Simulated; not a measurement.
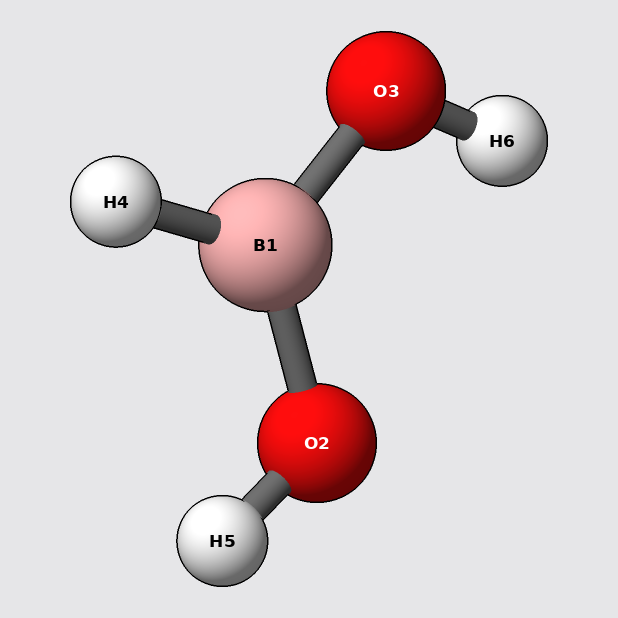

The questions are on Mulliken charges. The computed structure is the end point of a PBE0-D4/def2-TZVP optimisation. Method: RKS PBE0-D4/def2-TZVP.

List the Mulliken charges.

```json
{"atom": "B1", "value (e)": "0.20"}
{"atom": "O2", "value (e)": "−0.42"}
{"atom": "O3", "value (e)": "−0.42"}
{"atom": "H4", "value (e)": "−0.02"}
{"atom": "H5", "value (e)": "0.34"}
{"atom": "H6", "value (e)": "0.33"}
```

Mulliken values depend strongly on the basis set and can even reverse the polarity of a bond.

A run of the PBE0-D4/def2-TZVP vibrational analysis behind this (6 atoms in its input) took 15 s on 4 threads of Arm Neoverse V2. The host was shared, so the time is rough. The program was a development build.
